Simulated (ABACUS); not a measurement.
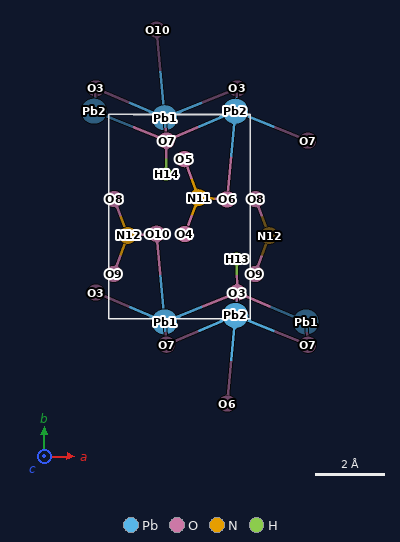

Figure 1. The structure as given in the input (ball-and-stick view of the cell of the calculation, along the c axis; neighbours outside the cell are drawn fainter; atoms are numbered from 1 in the order of the input). An atom can appear more than once, as a periodic image.

# PbHNO$_{4}$: band-structure run (part 1 of 2)

- system: PbHNO$_{4}$ (14 atoms in the cell)
- method: Kohn-Sham DFT of a periodic cell, PBE, PseudoDojo NC SR 0.4.1 PBE standard, no spin polarisation (ABACUS 3.10.1)

The structure was built on a prototype by a generator; it need not be a known phase. It belongs to a series of runs on one base structure; here: bands on the converged density.

## Log
```
ABACUS v3.10.1

               Atomic-orbital Based Ab-initio Computation at UStc

 ------------------------------------------------------------------------------------

 READING GENERAL INFORMATION
                           global_out_dir = OUT.HPbNO4/
                           global_in_card = INPUT
                               pseudo_dir = ./
                              orbital_dir = ./
                                    DSIZE = 8
                                    GSIZE = 1

 READING UNITCELL INFORMATION
                                    ntype = 4
                  lattice constant (Bohr) = 1.88973
              lattice constant (Angstrom) = 1

 READING ATOM TYPE 1
                               atom label = Pb
                      L=0, number of zeta = 1
                      L=1, number of zeta = 1
                      L=2, number of zeta = 1
             number of atom for this type = 2

 READING ATOM TYPE 2
                               atom label = O
                      L=0, number of zeta = 1
                      L=1, number of zeta = 1
             number of atom for this type = 8

 READING ATOM TYPE 3
                               atom label = N
                      L=0, number of zeta = 1
                      L=1, number of zeta = 1
             number of atom for this type = 2

 READING ATOM TYPE 4
                               atom label = H
                      L=0, number of zeta = 1
             number of atom for this type = 2

                        TOTAL ATOM NUMBER = 14
DIRECT COORDINATES
    atom                   x                   y                   z     mag                  vx                  vy                  vz
taud_Pb1            0.3945500000        0.9841200000        0.2927500000  0.0000        0.0000000000        0.0000000000        0.0000000000
taud_Pb2            0.8948900000        0.0159900000        0.7073400000  0.0000        0.0000000000        0.0000000000        0.0000000000
taud_O1            0.9082900000        0.1276500000        0.4563100000  0.0000        0.0000000000        0.0000000000        0.0000000000
taud_O2            0.5379200000        0.4142700000        0.8050300000  0.0000        0.0000000000        0.0000000000        0.0000000000
taud_O3            0.5348300000        0.7811900000        0.8939800000  0.0000        0.0000000000        0.0000000000        0.0000000000
taud_O4            0.8371800000        0.5844100000        0.6732800000  0.0000        0.0000000000        0.0000000000        0.0000000000
taud_O5            0.4081700000        0.8724400000        0.5437600000  0.0000        0.0000000000        0.0000000000        0.0000000000
taud_O6            0.0377400000        0.5855600000        0.1948000000  0.0000        0.0000000000        0.0000000000        0.0000000000
taud_O7            0.0342900000        0.2186600000        0.1060300000  0.0000        0.0000000000        0.0000000000        0.0000000000
taud_O8            0.3371600000        0.4156900000        0.3267000000  0.0000        0.0000000000        0.0000000000        0.0000000000
taud_N1            0.6340900000        0.5928000000        0.7927000000  0.0000        0.0000000000        0.0000000000        0.0000000000
taud_N2            0.1338600000        0.4071300000        0.2072500000  0.0000        0.0000000000        0.0000000000        0.0000000000
taud_H1            0.9036600000        0.2932800000        0.5114900000  0.0000        0.0000000000        0.0000000000        0.0000000000
taud_H2            0.4033700000        0.7068100000        0.4885800000  0.0000        0.0000000000        0.0000000000        0.0000000000

                          Volume (Bohr^3) = 1380.26
                             Volume (A^3) = 204.533

 Lattice vectors: (Cartesian coordinate: in unit of a_0)
             +4.12042                  +0                  +0
          -0.00263081            +6.42744                  +0
          -0.00358295            -3.15584            +7.72297
 Reciprocal vectors: (Cartesian coordinate: in unit of 2 pi/a_0)
            +0.242694         +9.9337e-05        +0.000153186
                   -0           +0.155583          +0.0635759
                   +0                  -0           +0.129484
 The esolver type has been set to : ksdft_lcao

                PAO radial cut off (Bohr) = 7

 Read in pseudopotential file is Pb.upf
                     pseudopotential type = NC
          exchange-correlation functional = PBE
                 nonlocal core correction = 1
                        valence electrons = 14
                                     lmax = 2
                           number of zeta = 3
                     number of projectors = 6
                           L of projector = 0
                           L of projector = 0
                           L of projector = 1
                           L of projector = 1
                           L of projector = 2
                           L of projector = 2
                PAO radial cut off (Bohr) = 7

 Read in pseudopotential file is O.upf
                     pseudopotential type = NC
          exchange-correlation functional = PBE
                 nonlocal core correction = 1
                        valence electrons = 6
                                     lmax = 2
                           number of zeta = 2
                     number of projectors = 5
                           L of projector = 0
                           L of projector = 0
                           L of projector = 1
                           L of projector = 1
                           L of projector = 2
                PAO radial cut off (Bohr) = 7

 Read in pseudopotential file is N.upf
                     pseudopotential type = NC
          exchange-correlation functional = PBE
                 nonlocal core correction = 1
                        valence electrons = 5
                                     lmax = 1
                           number of zeta = 2
                     number of projectors = 4
                           L of projector = 0
                           L of projector = 0
                           L of projector = 1
                           L of projector = 1
                PAO radial cut off (Bohr) = 7

 Read in pseudopotential file is H.upf
                     pseudopotential type = NC
          exchange-correlation functional = PBE
                 nonlocal core correction = 0
                        valence electrons = 1
                                     lmax = 1
                           number of zeta = 1
                     number of projectors = 3
                           L of projector = 0
                           L of projector = 0
                           L of projector = 1
     initial pseudo atomic orbital number = 60

 SETUP THE ELECTRONS NUMBER
            electron number of element Pb = 14
      total electron number of element Pb = 28
             electron number of element O = 6
       total electron number of element O = 48
             electron number of element N = 5
       total electron number of element N = 10
             electron number of element H = 1
       total electron number of element H = 2
            AUTOSET number of electrons:  = 88
                           occupied bands = 44
                                   NLOCAL = 60
                                   NBANDS = 59
                                   NBANDS = 59
                                   NLOCAL = 60

%%%%%%%%%%%%%%%%%%%%%%%%%%%%%%%%%%%%%%%%%%%%%%%%%%%%%%%%%%%%%%%%%%%%%%%%%%%%%%%%%%%%%%%%%%%%%%%%%%%%%%%%%%
 Warning: the number of valence electrons in pseudopotential > 4 for Pb: [Xe] 4f14 5d10 6s2 6p2
 Pseudopotentials with additional electrons can yield (more) accurate outcomes, but may be less efficient.
 If you're confident that your chosen pseudopotential is appropriate, you can safely ignore this warning.
%%%%%%%%%%%%%%%%%%%%%%%%%%%%%%%%%%%%%%%%%%%%%%%%%%%%%%%%%%%%%%%%%%%%%%%%%%%%%%%%%%%%%%%%%%%%%%%%%%%%%%%%%%

 SETUP THE PLANE WAVE BASIS
 energy cutoff for charge/potential (unit:Ry) = 400
            fft grid for charge/potential = [ 50, 80, 108 ]
                        fft grid division = [ 5, 5, 2 ]
        big fft grid for charge/potential = [ 10, 16, 54 ]
                                     nbxx = 1120
                                     nrxx = 56000

 SETUP PLANE WAVES FOR CHARGE/POTENTIAL
                    number of plane waves = 186447
                         number of sticks = 3001

 PARALLEL PW FOR CHARGE/POTENTIAL
     PROC   COLUMNS(POT)             PW
        1            375          23305
        2            375          23305
        3            375          23306
        4            375          23306
        5            375          23306
        6            375          23306
        7            376          23307
        8            375          23306
 --------------- sum -------------------
        8           3001         186447
                            number of |g| = 22198
                                  max |g| = 36.1824
                                  min |g| = 0.155791

----------- Double Check Mixing Parameters Begin ------------
mixing_type: broyden
mixing_beta: 0.7
mixing_gg0: 1
mixing_gg0_min: 0.1
mixing_ndim: 8
----------- Double Check Mixing Parameters End ------------

 SETUP K-POINTS
                                    nspin = 1
                                   nkstot = 46
K-POINTS DIRECT COORDINATES
 KPOINTS    DIRECT_X    DIRECT_Y    DIRECT_Z  WEIGHT
       1  0.00000000 -0.50000000  0.00000000  1.0000
       2  0.00000000 -0.41666667  0.00000000  1.0000
       3  0.00000000 -0.33333333  0.00000000  1.0000
       4  0.00000000 -0.25000000  0.00000000  1.0000
       5  0.00000000 -0.16666667  0.00000000  1.0000
       6  0.00000000 -0.08333333  0.00000000  1.0000
       7  0.00000000  0.00000000  0.00000000  1.0000
       8  0.08333333  0.00000000  0.00000000  1.0000
       9  0.16666667  0.00000000  0.00000000  1.0000
      10  0.25000000  0.00000000  0.00000000  1.0000
      11  0.33333333  0.00000000  0.00000000  1.0000
      12  0.41666667  0.00000000  0.00000000  1.0000
      13  0.50000000  0.00000000  0.00000000  1.0000
      14  0.50000000 -0.50000000  0.00000000  1.0000
      15  0.41666667 -0.41666667  0.00000000  1.0000
      16  0.33333333 -0.33333333  0.00000000  1.0000
      17  0.25000000 -0.25000000  0.00000000  1.0000
      18  0.16666667 -0.16666667  0.00000000  1.0000
      19  0.08333333 -0.08333333  0.00000000  1.0000
      20  0.00000000  0.00000000  0.00000000  1.0000
      21 -0.08333333  0.00000000  0.08333333  1.0000
      22 -0.16666667  0.00000000  0.16666667  1.0000
      23 -0.25000000  0.00000000  0.25000000  1.0000
      24 -0.33333333  0.00000000  0.33333333  1.0000
      25 -0.41666667  0.00000000  0.41666667  1.0000
      26 -0.50000000  0.00000000  0.50000000  1.0000
      27 -0.50000000 -0.50000000  0.50000000  1.0000
      28 -0.41666667 -0.41666667  0.41666667  1.0000
      29 -0.33333333 -0.33333333  0.33333333  1.0000
      30 -0.25000000 -0.25000000  0.25000000  1.0000
[... 16 further k points ...]

           k-point number in this process = 46
       minimum distributed K point number = 46

[... K-POINTS CARTESIAN COORDINATES: 46 rows ...]

[... K-POINTS DIRECT COORDINATES: 46 rows ...]

 SETUP PLANE WAVES FOR WAVE FUNCTIONS
     energy cutoff for wavefunc (unit:Ry) = 100
              fft grid for wave functions = [ 50, 80, 108 ]
                    number of plane waves = 26855
                         number of sticks = 819

 PARALLEL PW FOR WAVE FUNCTIONS
     PROC   COLUMNS(POT)             PW
        1            103           3357
        2            102           3359
        3            103           3357
        4            102           3356
        5            102           3356
        6            102           3356
        7            102           3356
        8            103           3358
 --------------- sum -------------------
        8            819          26855

 SET NONLOCAL PSEUDOPOTENTIAL PROJECTORS
 SET NONLOCAL PSEUDOPOTENTIAL PROJECTORS
 SET NONLOCAL PSEUDOPOTENTIAL PROJECTORS
 SET NONLOCAL PSEUDOPOTENTIAL PROJECTORS
 max number of nonlocal projetors among all species is 6

 -------------------------------------------
 NONSELF-CONSISTENT
 -------------------------------------------

 SETUP SEARCHING RADIUS FOR PROGRAM TO SEARCH ADJACENT ATOMS
                  longest orb rcut (Bohr) = 8
   longest nonlocal projector rcut (Bohr) = 2.46
                     search radius (Bohr) = 20.9
              searching radius is (Bohr)) = 20.9
         searching radius unit is (Bohr)) = 1.89
                         PeriodicBoundary = 1
                        Radius(unit:lat0) = 11.1
                                   glayer = [ 4, 3, 3 ]
                             glayer_minus = [ 3, 2, 2 ]

Find the coordinate range of the input atom(unit:lat0).
                                  min_tau = [ -12.2, -21.3, -14.6 ]
                                  max_tau = [ 16.1, 24.6, 22.4 ]
                                BoxNumber = [ 7, 5, 5 ]

 SETUP EXTENDED REAL SPACE GRID FOR GRID INTEGRATION
                          real space grid = [ 50, 80, 108 ]
                 big cell numbers in grid = [ 10, 16, 54 ]
             meshcell numbers in big cell = [ 5, 5, 2 ]
                        extended fft grid = [ 11, 12, 30 ]
                dimension of extened grid = [ 33, 41, 115 ]
                            UnitCellTotal = 45
              Atom number in sub-FFT-grid = 13
    Local orbitals number in sub-FFT-grid = 56
                                ParaV.nnr = 4315
                                 init_chg = file
 try to read charge from file
 Read in the charge density: OUT.HPbNO4//HPbNO4-CHARGE-DENSITY.restart

 LCAO ALGORITHM --------------- ION=   1  ELEC=   1--------------------------------
[... levels at 46 k points of this process ...]

 Density error is 0.00000000000
----------------------------------------------------------
     Energy           Rydberg                 eV
----------------------------------------------------------
 E_KohnSham     -587.6328047152      -7995.1544758482
 E_KS(sigma->0) -587.6328047152      -7995.1544758482
 E_Harris       -587.6328047152      -7995.1544758482
 E_band         -44.1439849038       -600.6097271181
 E_one_elec     -280.2388936355      -3812.8457546593
 E_Hartree      185.3098201521       2521.2694494237
 E_xc           -159.7404318378      -2173.3800739752
 E_Ewald        -332.9632993939      -4530.1980966373
 E_entropy(-TS) -0.0000000000        -0.0000000001
 E_descf        0.0000000000         0.0000000000
 E_exx          0.0000000000         0.0000000000
 E_Fermi        0.3200586116         4.3546208121
----------------------------------------------------------

 charge density convergence is achieved
 final etot is -7995.1544758 eV
 EFERMI = 4.3546208121 eV
```

The ABACUS run behind this (14 atoms in its input, one SCF iteration) needed 2.5 s of wall time on 8 MPI ranks of Intel Xeon Platinum 8488C (Sapphire Rapids). Command: `OMP_NUM_THREADS=1 mpirun -np 8 abacus > log`. The host was shared with other jobs.
